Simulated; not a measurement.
**YbZn (Pm-3m): the equilibrium volume**

Aim: the volume at which the pressure of YbZn (Pm-3m) vanishes. The cell was built by placing the elements on the sites of a structure type; the runs don't test whether it is the stable form.

Method: DFT PBE, scalar-relativistic, plane waves, PAW.

3 further runs of the same task are left out: 1 that didn't finish, 2 set aside as unsound or not needed.

## 1. The starting structure

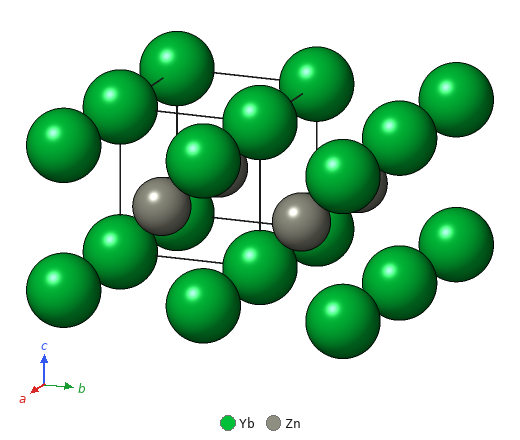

The starting structure, seen slightly off an axis (ytterbium green, zinc grey). 2×2×1 cells are drawn. Atoms on the faces are drawn again on the opposite ones.

Coordinates:

```cif
data_structure
_symmetry_space_group_name_H-M 'P 1'
_symmetry_Int_Tables_number 1
_cell_length_a 3.6411
_cell_length_b 3.6411
_cell_length_c 3.6411
_cell_angle_alpha 90.000
_cell_angle_beta 90.000
_cell_angle_gamma 90.000
_cell_volume 48.27
loop_
_atom_site_label
_atom_site_type_symbol
_atom_site_fract_x
_atom_site_fract_y
_atom_site_fract_z
_atom_site_occupancy
Yb1 Yb 0.00000 0.00000 0.00000 1
Zn1 Zn 0.50000 0.50000 0.50000 1
```

## 2. At the starting volume (PBE, 6×6×6 mesh)

input.yaml

```yaml
crystal:
  lattice:
    - [3.64105588, 0.0, 0.0]
    - [0.0, 3.64105588, 0.0]
    - [0.0, 0.0, 3.64105588]
  atoms:
    - { symbol: Yb, position: [0.0, 0.0, 0.0] }
    - { symbol: Zn, position: [0.5, 0.5, 0.5] }
basis:
  ecutwfc: 420
kpoints:
  mp_grid: { grid: [6, 6, 6] }
hamiltonian:
  xc: pbe
scf:
  occupations: { method: gaussian, width: 0.1 }
output:
  forces: true
  stress: true
  eigenvalues: true
```

Command:

```bash
$ dft run input.yaml --threads 8 --pin off --max-ram 14336MiB --backend cpu --events-out ev --progress --plain --runs-dir out
```

What it wrote, cut to the lines that bear on the results:

```text
Warning: RAYON_NUM_THREADS=8 ignored (pool sized by the plan → 8); use --threads N
[...]
Pseudopotentials: kind: paw
Pseudopotential: Yb, paw, valence charge 24, recommended cutoff 420 eV (normal), Yb.paw
Pseudopotential: Zn, paw, valence charge 12, recommended cutoff 420 eV (normal), Zn.paw
Functional definition: PBE
[...]
Crystal: 2 atoms, lattice volume = 48.271 Å³
Basis set: ecut = 420 eV, 949 PW (Γ), exchange–correlation on 50×50×50 points (8 copies of the dense FFT grid, shifted against one another)
Bands: 22, of which v1, the nominal top of the filled ones, is band 18 counted from 1 (17 counted from 0)
Symmetry: 48 space group operations
Space group: Pm-3m (ITA 221), of the structure as read, at distance tolerance 3.6e-5 Å
k-points: 20 of 216
[...]
SCF iter   1: F=—  HF=-17114.720141 eV  |F-HF|=—  |Δ(HF+E_count)|=         —  Δρ=1.71e-2  dr2=1.38e-1  ethr=1.77e-3  ⟨swp⟩=5.8  Hψ=2016  notcnv=0
[...]
SCF iter   9: F=-17114.702517 eV  HF=-17114.702517 eV  |F-HF|=1.39e-9  |Δ(HF+E_count)|=   5.29e-8  Δρ=2.06e-6  dr2=2.52e-9  ethr=1.41e-10  ⟨swp⟩=5.3  Hψ=1913  notcnv=0
[...]
SCF converged after 9 iterations
Free energy (F): -17114.702517 eV
[...]
E sigma→0 (E₀):  -17114.699096 eV
Entropy (-TS):   -0.006842 eV (-3.421 meV/atom)
Fermi energy:    11.171809 eV
[...]
--- Forces (eV/Å), atoms counted from 1 ---
  atom   1  Yb    -0.00000000     0.00000000    -0.00000000
  atom   2  Zn     0.00000000    -0.00000000     0.00000000
[...]
--- Stress (GPa, compression-positive) ---
       -1.834442       0.000000       0.000000
       -0.000000      -1.834442       0.000000
        0.000000       0.000000      -1.834442
  P = ⅓ Tr σ = -1.8344 GPa (-18.344 kbar)
--- Band table (eV; the first three rows and the last of 20) ---
  k-point 0: bands = ["-40.2855", "-12.5429", "-12.5429", "-12.5429", "4.1277", "4.1277", "4.1425", "4.2906", "4.2906", "4.2906", "10.8072", "10.8072", "10.8072", "10.8101", "10.8101", "10.8101", "10.8399", "12.2690", "12.2690", "15.8938", "15.8938", "15.8938"]
[...]
```

Run time: 0.52 s. Hardware: 8 threads of Arm Neoverse V1, shared host; peak memory 0.37 GiB.

This gives: volume 24.135 Å³/atom, pressure -1.83 GPa, no gap.

## 3. Relaxing cell and atoms

Changes to input.yaml since step 2:

```diff
@@ -11,3 +11,3 @@
 kpoints:
-  mp_grid: { grid: [6, 6, 6] }
+  mp_grid: { grid: [8, 8, 8] }
 hamiltonian:
@@ -15,3 +15,3 @@
 scf:
-  occupations: { method: gaussian, width: 0.1 }
+  occupations: { method: gaussian, width: 0.05 }
 output:
@@ -20 +20,10 @@
   eigenvalues: true
+  write_density: true
+  write_potential: true
+  elf: true
+  volumetric_format: npy
+relax:
+  adjacent_minimum: "off"
+  f_tol: 0.005
+  max_steps: 80
+  cell: { stress_tol: 0.05 }
```

Command:

```bash
$ dft run input.yaml --threads 8 --pin off --max-ram 14336MiB --backend cpu --events-out ev --progress --plain --runs-dir out
```

What it wrote:

```text
Warning: RAYON_NUM_THREADS=8 ignored (pool sized by the plan → 8); use --threads N
Engine: dft, aarch64-unknown-linux-gnu
Pseudopotentials: kind: paw
Pseudopotential: Yb, paw, valence charge 24, recommended cutoff 420 eV (normal), Yb.paw
Pseudopotential: Zn, paw, valence charge 12, recommended cutoff 420 eV (normal), Zn.paw
Functional definition: PBE
  parameter kappa = 0.804
  parameter beta = 0.06672455060314922
  exchange = pbe_x(kappa = kappa, mu = beta*pi^2/3)
  correlation = pbe_c(beta = beta)
Crystal: 2 atoms, lattice volume = 48.271 Å³
Basis set: ecut = 420 eV, 949 PW (Γ), exchange–correlation on 50×50×50 points (8 copies of the dense FFT grid, shifted against one another)
Bands: 22, of which v1, the nominal top of the filled ones, is band 18 counted from 1 (17 counted from 0)
Symmetry: 48 space group operations
Space group: Pm-3m (ITA 221), of the structure as read, at distance tolerance 3.6e-5 Å
k-points: 35 of 512
Non-local potential: Yb, projectors of the file, l = 0: 3, l = 1: 2, l = 2: 2, l = 3: 3
Non-local potential: Zn, projectors of the file, l = 0: 2, l = 1: 2, l = 2: 3, l = 3: 1
PAW form: soft (Blöchl's): semilocal exchange-correlation on the pseudo side does not see the compensation charge
PAW one-centre angular grid: Yb, 590 points (default); XC on 64 Gauss nodes
PAW one-centre angular grid: Zn, 590 points (default); XC on 64 Gauss nodes
Initial density: superposition of atomic densities (neutral atoms: chi_scale 0, normalization atom), corrected by the library's trained network
Initial wavefunctions: pseudopotential atomic-orbital guess
Functional: x = pbe(κ = 0.804, μ = 0.2195149727645171), c = pbe(β = 0.06672455060314922)
SCF iter   1: F=—  HF=-17114.690713 eV  |F-HF|=—  |Δ(HF+E_count)|=         —  Δρ=1.58e-2  dr2=1.20e-1  ethr=1.77e-3  ⟨swp⟩=5.9  Hψ=3536  notcnv=0
preconditioner: auto → Kerker (q_TF=auto, 2.598 Å⁻¹)  [metal: Δε(μ)=0.031 eV  Ē_g=9.406 eV  σ=0.050 eV  W_gap=0.33  n_scr=18 (ndim 8)  ℏωp=31.2 eV  f_vac=0.000  D(μ)=1.89/eV (n_scr^D=18)]
SCF iter   2: F=—  HF=-17114.678168 eV  |F-HF|=—  |Δ(HF+E_count)|=   1.25e-2  Δρ=5.08e-3  dr2=1.53e-2  ethr=3.33e-4  ⟨swp⟩=2.1  Hψ=1560  notcnv=0  defer=5
SCF iter   3: F=—  HF=-17114.675870 eV  |F-HF|=—  |Δ(HF+E_count)|=   2.30e-3  Δρ=2.21e-3  dr2=3.97e-3  ethr=4.24e-5  ⟨swp⟩=1.5  Hψ=876  notcnv=0  defer=5
SCF iter   4: F=—  HF=-17114.674999 eV  |F-HF|=—  |Δ(HF+E_count)|=   8.71e-4  Δρ=5.02e-4  dr2=9.80e-5  ethr=1.10e-5  ⟨swp⟩=2.1  Hψ=1134  notcnv=0  defer=5
SCF iter   5: F=—  HF=-17114.675139 eV  |F-HF|=—  |Δ(HF+E_count)|=   1.39e-4  Δρ=4.26e-4  dr2=7.65e-5  ethr=2.72e-7  ⟨swp⟩=2.8  Hψ=1462  notcnv=0  defer=5
SCF iter   6: F=—  HF=-17114.675091 eV  |F-HF|=—  |Δ(HF+E_count)|=   4.82e-5  Δρ=1.54e-4  dr2=7.79e-6  ethr=2.13e-7  ⟨swp⟩=2.5  Hψ=1010  notcnv=0  defer=5
SCF iter   7: F=—  HF=-17114.675077 eV  |F-HF|=—  |Δ(HF+E_count)|=   1.32e-5  Δρ=6.17e-5  dr2=1.17e-6  ethr=2.16e-8  ⟨swp⟩=2.3  Hψ=1442  notcnv=0  defer=5
SCF iter   8: F=—  HF=-17114.675076 eV  |F-HF|=—  |Δ(HF+E_count)|=   1.17e-6  Δρ=1.55e-5  dr2=1.38e-7  ethr=3.24e-9  ⟨swp⟩=2.0  Hψ=1318  notcnv=0  defer=5
SCF iter   9: F=-17114.675076 eV  HF=-17114.675076 eV  |F-HF|=1.58e-9  |Δ(HF+E_count)|=   9.36e-8  Δρ=3.15e-6  dr2=6.91e-9  ethr=2.78e-10  ⟨swp⟩=11.9  Hψ=7024  notcnv=0
SCF 1 converged in 9 iterations: F = -17114.675076 eV  dr2 = 6.91e-9
relax step   1: F+E_penalty+E_count = -17114.67507610 eV  Δ(F+E_penalty+E_count) = +0.000e0 eV  max|allowed force component| = 7.757e-30 eV/Å  Δτ_max = 0.0000 Å  P = -1.778 GPa  Ω = 48.271 Å³  (9 SCF iters, dr2 threshold 1.00e-7 eV, accepted)
Crystal: 2 atoms, lattice volume = 46.348 Å³
Basis set: ecut = 420 eV, 925 PW (Γ), exchange–correlation on 50×50×50 points (8 copies of the dense FFT grid, shifted against one another)
Initial density: handed on by an earlier stage of this run
Initial wavefunctions: those handed on with the density
iter 1 solved again at ethr=8.85e-5 eV; its pass at ethr=3.10e-3 eV (dr2=3.18e-2 eV) is discarded
SCF iter   1: F=—  HF=-17114.691756 eV  |F-HF|=—  |Δ(HF+E_count)|=         —  Δρ=9.40e-3  dr2=3.18e-2  ethr=8.85e-5  ⟨swp⟩=1.9  Hψ=4897  notcnv=0
preconditioner: auto → Kerker (q_TF=auto, 2.616 Å⁻¹)  [metal: Δε(μ)=0.017 eV  Ē_g=9.382 eV  σ=0.050 eV  W_gap=0.18  n_scr=18 (ndim 8)  ℏωp=31.8 eV  f_vac=0.000  D(μ)=2.21/eV (n_scr^D=18)]
SCF iter   2: F=—  HF=-17114.688482 eV  |F-HF|=—  |Δ(HF+E_count)|=   3.27e-3  Δρ=4.40e-3  dr2=7.12e-3  ethr=8.82e-5  ⟨swp⟩=1.7  Hψ=890  notcnv=0
SCF iter   3: F=—  HF=-17114.687985 eV  |F-HF|=—  |Δ(HF+E_count)|=   4.96e-4  Δρ=5.98e-4  dr2=1.59e-4  ethr=1.98e-5  ⟨swp⟩=2.2  Hψ=1180  notcnv=0
SCF iter   4: F=—  HF=-17114.687936 eV  |F-HF|=—  |Δ(HF+E_count)|=   4.95e-5  Δρ=2.65e-4  dr2=3.99e-5  ethr=4.41e-7  ⟨swp⟩=2.0  Hψ=1376  notcnv=0
SCF iter   5: F=—  HF=-17114.687944 eV  |F-HF|=—  |Δ(HF+E_count)|=   7.96e-6  Δρ=7.61e-5  dr2=1.99e-6  ethr=1.11e-7  ⟨swp⟩=2.4  Hψ=1283  notcnv=0
SCF iter   6: F=—  HF=-17114.687944 eV  |F-HF|=—  |Δ(HF+E_count)|=   1.47e-7  Δρ=2.88e-5  dr2=2.87e-7  ethr=5.56e-10  ⟨swp⟩=13.0  Hψ=8539  notcnv=0
SCF iter   7: F=-17114.687944 eV  HF=-17114.687944 eV  |F-HF|=6.52e-8  |Δ(HF+E_count)|=   6.85e-8  Δρ=7.56e-6  dr2=1.69e-8  ethr=5.56e-10  ⟨swp⟩=10.1  Hψ=6058  notcnv=0
SCF 2 converged in 7 iterations: F = -17114.687944 eV  dr2 = 1.69e-8
relax step   2: F+E_penalty+E_count = -17114.68794401 eV  Δ(F+E_penalty+E_count) = -1.287e-2 eV  max|allowed force component| = 1.065e-29 eV/Å  Δτ_max = 0.0000 Å  P = -0.201 GPa  Ω = 46.348 Å³  energy of the carried Pulay correction = +6.232e-4 eV  (7 SCF iters, dr2 threshold 2.00e-7 eV, accepted)
Crystal: 2 atoms, lattice volume = 46.114 Å³
Basis set: ecut = 420 eV, 895 PW (Γ), exchange–correlation on 50×50×50 points (8 copies of the dense FFT grid, shifted against one another)
iter 1 solved again at ethr=1.64e-6 eV; its pass at ethr=3.10e-3 eV (dr2=5.91e-4 eV) is discarded
SCF iter   1: F=—  HF=-17114.688221 eV  |F-HF|=—  |Δ(HF+E_count)|=         —  Δρ=1.19e-3  dr2=5.07e-4  ethr=1.64e-6  ⟨swp⟩=2.1  Hψ=3996  notcnv=0
preconditioner: auto → Kerker (q_TF=auto, 2.618 Å⁻¹)  [metal: Δε(μ)=0.018 eV  Ē_g=9.434 eV  σ=0.050 eV  W_gap=0.20  n_scr=18 (ndim 8)  ℏωp=31.9 eV  f_vac=0.000  D(μ)=2.11/eV (n_scr^D=18)]
SCF iter   2: F=—  HF=-17114.688169 eV  |F-HF|=—  |Δ(HF+E_count)|=   5.17e-5  Δρ=5.47e-4  dr2=1.10e-4  ethr=1.41e-6  ⟨swp⟩=1.0  Hψ=770  notcnv=0
SCF iter   3: F=—  HF=-17114.688160 eV  |F-HF|=—  |Δ(HF+E_count)|=   8.67e-6  Δρ=6.42e-5  dr2=1.31e-6  ethr=3.05e-7  ⟨swp⟩=2.1  Hψ=1254  notcnv=0
SCF iter   4: F=—  HF=-17114.688158 eV  |F-HF|=—  |Δ(HF+E_count)|=   2.16e-6  Δρ=5.63e-5  dr2=1.31e-6  ethr=3.65e-9  ⟨swp⟩=2.9  Hψ=1552  notcnv=0
SCF iter   5: F=—  HF=-17114.688159 eV  |F-HF|=—  |Δ(HF+E_count)|=   3.95e-7  Δρ=7.87e-5  dr2=1.35e-6  ethr=3.64e-9  ⟨swp⟩=2.9  Hψ=1376  notcnv=0
SCF iter   6: F=—  HF=-17114.688158 eV  |F-HF|=—  |Δ(HF+E_count)|=   7.17e-7  Δρ=3.43e-5  dr2=2.72e-7  ethr=3.64e-9  ⟨swp⟩=2.1  Hψ=949  notcnv=0
SCF iter   7: F=-17114.688158 eV  HF=-17114.688158 eV  |F-HF|=5.22e-9  |Δ(HF+E_count)|=   1.13e-7  Δρ=2.56e-6  dr2=4.57e-9  ethr=2.81e-10  ⟨swp⟩=10.7  Hψ=6372  notcnv=0
SCF 3 converged in 7 iterations: F = -17114.688158 eV  dr2 = 4.57e-9
relax step   3: F+E_penalty+E_count = -17114.68815767 eV  Δ(F+E_penalty+E_count) = -2.137e-4 eV  max|allowed force component| = 5.391e-30 eV/Å  Δτ_max = 0.0000 Å  P = +0.017 GPa  Ω = 46.114 Å³  energy of the carried Pulay correction = +7.009e-4 eV  (7 SCF iters, dr2 threshold 1.01e-7 eV, accepted)
Basis set: ecut = 420 eV, 895 PW (Γ), exchange–correlation on 48×48×48 points (8 copies of the dense FFT grid, shifted against one another)
Initial wavefunctions: pseudopotential atomic-orbital guess (no wavefunctions were taken with the density)
iter 1 solved again at ethr=1.51e-7 eV; its pass at ethr=3.10e-3 eV (dr2=5.43e-5 eV) is discarded
SCF iter   1: F=—  HF=-17114.687546 eV  |F-HF|=—  |Δ(HF+E_count)|=         —  Δρ=5.16e-5  dr2=3.43e-7  ethr=1.51e-7  ⟨swp⟩=4.5  Hψ=6379  notcnv=0
preconditioner: auto → Kerker (q_TF=auto, 2.618 Å⁻¹)  [metal: Δε(μ)=0.020 eV  Ē_g=9.442 eV  σ=0.050 eV  W_gap=0.22  n_scr=18 (ndim 8)  ℏωp=31.9 eV  f_vac=0.000  D(μ)=2.10/eV (n_scr^D=18)]
SCF iter   2: F=—  HF=-17114.687507 eV  |F-HF|=—  |Δ(HF+E_count)|=   3.90e-5  Δρ=7.29e-5  dr2=1.29e-6  ethr=9.53e-10  ⟨swp⟩=3.2  Hψ=1711  notcnv=0
SCF iter   3: F=—  HF=-17114.687507 eV  |F-HF|=—  |Δ(HF+E_count)|=   1.75e-7  Δρ=1.95e-5  dr2=1.55e-7  ethr=9.53e-10  ⟨swp⟩=2.5  Hψ=1284  notcnv=0
SCF iter   4: F=—  HF=-17114.687507 eV  |F-HF|=—  |Δ(HF+E_count)|=   1.32e-7  Δρ=5.94e-6  dr2=1.67e-8  ethr=4.31e-10  ⟨swp⟩=2.5  Hψ=1296  notcnv=0
SCF iter   5: F=—  HF=-17114.687507 eV  |F-HF|=—  |Δ(HF+E_count)|=   1.22e-8  Δρ=1.83e-6  dr2=2.11e-9  ethr=4.64e-11  ⟨swp⟩=2.8  Hψ=1535  notcnv=0
SCF iter   6: F=—  HF=-17114.687507 eV  |F-HF|=—  |Δ(HF+E_count)|=  9.09e-11  Δρ=4.20e-7  dr2=1.21e-10  ethr=5.86e-12  ⟨swp⟩=2.1  Hψ=1330  notcnv=0
SCF iter   7: F=—  HF=-17114.687507 eV  |F-HF|=—  |Δ(HF+E_count)|=  7.28e-12  Δρ=3.44e-7  dr2=4.70e-11  ethr=1.00e-12  ⟨swp⟩=2.0  Hψ=1302  notcnv=0
SCF iter   8: F=-17114.687507 eV  HF=-17114.687507 eV  |F-HF|=1.09e-11  |Δ(HF+E_count)|=  3.64e-12  Δρ=9.65e-8  dr2=4.77e-12  ethr=1.00e-12  ⟨swp⟩=7.1  Hψ=4344  notcnv=0
SCF 4 converged in 8 iterations: F = -17114.687507 eV  dr2 = 4.77e-12
relax step   4: F+E_penalty+E_count = -17114.68750664 eV  Δ(F+E_penalty+E_count) = +6.510e-4 eV  max|allowed force component| = 3.153e-30 eV/Å  Δτ_max = 0.0000 Å  P = +0.009 GPa  Ω = 46.114 Å³  stress off target by 8.72e-3 GPa  SCF on the basis re-selected at this cell (its energy is not comparable with the rows above)  (8 SCF iters)
basis re-selected at this cell: Δ(F+E_penalty+E_count) = +6.510e-4 eV, ΔP = -0.008 GPa vs the last step (what re-selecting the basis moved, of the pressure what is left beyond the Pulay correction that the steps carried, after the strain that the cell walked since its last selection, with what the two solves' SCF thresholds leave and, on support functions, any second-order correction that the steps lacked; it is no measure of the basis error at this ecutwfc). The dense FFT grid was sized anew with the basis: this SCF ran on 24×24×24 points, the steps before it on 25×25×25, so part of this shift can come from that change (see relax.cell in the input reference). This SCF's stress stands 8.72e-3 GPa from its target on what of the cell is left free (relax.cell.stress_tol is 5.00e-2 GPa) and its largest allowed force component is 3.15e-30 eV/Å (relax.f_tol is 5.00e-3 eV/Å): within both
SCF converged after 8 iterations
Free energy (F): -17114.687507 eV
Harris-Foulkes:  -17114.687507 eV  (|F-HF|=1.09e-11)
Internal energy: -17114.684877 eV  (E = F + TS)
E sigma→0 (E₀):  -17114.686192 eV
Entropy (-TS):   -0.002630 eV (-1.315 meV/atom)
Fermi energy:    11.792520 eV
--- Per-component energies (eV) ---
  E_band       = 92.739807
  E_kinetic    = 488.387074
  E_local      = -7477.825101  (includes V_loc(G=0)·N_el)
  E_nonlocal   = 1153.195665
  E_hartree    = 3227.037726
  E_xc         = -302.593795
  E_vxc        = -257.915057  (∫ρ·V_xc dr)
  E_paw        = -9173.903710  (= ΣΔE_a)
  E_vpaw       = -267.178054  (= ΣTr[D̂ρ^β])
  E_aug_tail   = -0.000356  (compensation charges beyond the density's cutoff)
  E_ewald      = -5028.982380
  E_smearing   = -0.002630  (= −TS)
  E_closure    = 0.000000  (closes the sum)
  Σ components = -17114.687507   (vs F -17114.687507, Δ=0.00e0)
--- Forces (eV/Å), atoms counted from 1 ---
  atom   1  Yb     0.00000000     0.00000000     0.00000000
  atom   2  Zn     0.00000000    -0.00000000     0.00000000
  max |Σ_I F_I| component: 6.31e-30 eV/Å
--- Stress (GPa, compression-positive) ---
        0.008722       0.000000       0.000000
        0.000000       0.008722       0.000000
        0.000000       0.000000       0.008722
  P = ⅓ Tr σ = 0.0087 GPa (0.087 kbar)
--- Band table (eV; the first three rows and the last of 35) ---
  k-point 0: bands = ["-39.6349", "-11.8740", "-11.8740", "-11.8740", "4.5906", "4.6910", "4.6910", "4.8757", "4.8757", "4.8757", "11.4066", "11.4066", "11.4066", "11.4120", "11.4120", "11.4120", "11.4503", "12.8530", "12.8530", "16.7123", "16.7123", "16.7123"]
  k-point 1: bands = ["-39.6336", "-11.9146", "-11.8706", "-11.8706", "4.6982", "4.7121", "4.8286", "4.8703", "4.8703", "4.8777", "11.3849", "11.4052", "11.4127", "11.4127", "11.4187", "11.4187", "11.4493", "12.5797", "12.9316", "15.9783", "15.9783", "16.2001"]
  k-point 2: bands = ["-39.6305", "-12.0110", "-11.8623", "-11.8623", "4.7154", "4.7683", "4.8574", "4.8574", "4.8826", "5.5087", "11.1609", "11.3903", "11.4207", "11.4207", "11.4445", "11.4445", "11.4469", "11.5903", "13.1358", "15.0703", "15.0703", "16.4639"]
  k-point 34: bands = ["-39.6086", "-12.0706", "-12.0706", "-12.0706", "4.7763", "4.7763", "4.7763", "4.9973", "4.9973", "10.5301", "10.5301", "10.5301", "10.6340", "11.4156", "11.4156", "11.4156", "11.4717", "11.4717", "11.4717", "12.1980", "17.1395", "17.1395"]
--- Relaxed structure (3 steps of the walk, 3 accepted, 1 SCFs on fresh bases) ---
  F+E_penalty+E_count = -17114.68750664 eV   max|allowed force component| = 3.153e-30 eV/Å   (the final SCF, on the basis selected at the relaxed cell)
  cell:  # Å, volume = 46.1135 Å³
    - [3.585992876551677, -3.932106969790606e-34, -3.209883240645393e-34]
    - [1.2037062152420224e-34, 3.585992876551677, -6.419766481290786e-35]
    - [-3.209883240645393e-34, -6.419766481290786e-35, 3.585992876551677]
  atoms:
    - { symbol: Yb, position: [-1.7631606580065068e-35, -5.612548468972388e-47, 1.76316065802575e-35] }
    - { symbol: Zn, position: [0.5, 0.5, 0.5] }
```

It took 2.5 s on 8 threads of Arm Neoverse V1, shared host; peak memory 0.42 GiB.

The steps of the relaxation:

| step | energy from step 1 (meV/atom) | largest force component (eV/Å) | pressure (GPa) | volume (Å³/atom) |
| --- | --- | --- | --- | --- |
| 1 | 0.0 | 0.000 | -1.78 | 24.135 |
| 2 | -6.4 | 0.000 | -0.20 | 23.174 |
| 3 | -6.5 | 0.000 | 0.02 | 23.057 |
| 4 | -6.2 | 0.000 | 0.01 | 23.057 |

Step 1 is the start. Step 4 repeats the geometry before it on a plane-wave basis chosen anew for the final cell, which shifts the energy by +0.3 meV/atom.

In short: volume 23.057 Å³/atom, pressure 0.01 GPa, a metal on this mesh.

## 4. The cell, before and after

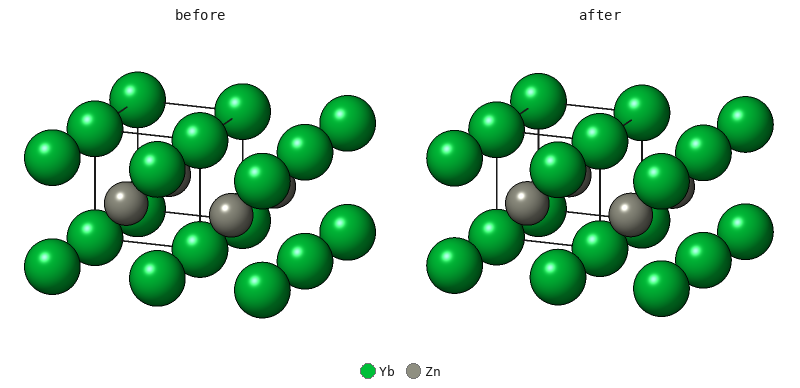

Before and after, drawn at the same scale.

How the cell compares, before and after:

| cell as typed | before | after | change |
| --- | --- | --- | --- |
| a (Å) | 3.641 | 3.586 | -1.5 % |
| b (Å) | 3.641 | 3.586 | -1.5 % |
| c (Å) | 3.641 | 3.586 | -1.5 % |
| volume (Å³/atom) | 24.135 | 23.057 | -4.5 % |
| shortest distance (Å) | 3.153 | 3.106 | -1.5 % |
| space group | Pm-3m | Pm-3m | same |

## 5. Results

| quantity | value |
| --- | --- |
| volume | 23.057 Å³/atom |
| pressure | 0.01 GPa |
| conventional cell | a = 3.586 Å, b = 3.586 Å, c = 3.586 Å, α = 90.00°, β = 90.00°, γ = 90.00° |
| gap on the mesh | none (metal) |

In words: From the first run shown, the volume went from 24.14 to 23.06 Å³/atom (-4.5 %) in 2 runs, where the pressure is zero within 0.01 GPa. Spin polarisation wasn't allowed in this run. No U acts on the 4f shell, so its levels can lie too near the Fermi level. Spin–orbit coupling is left out, though the cell holds Yb; it splits the 4f levels.
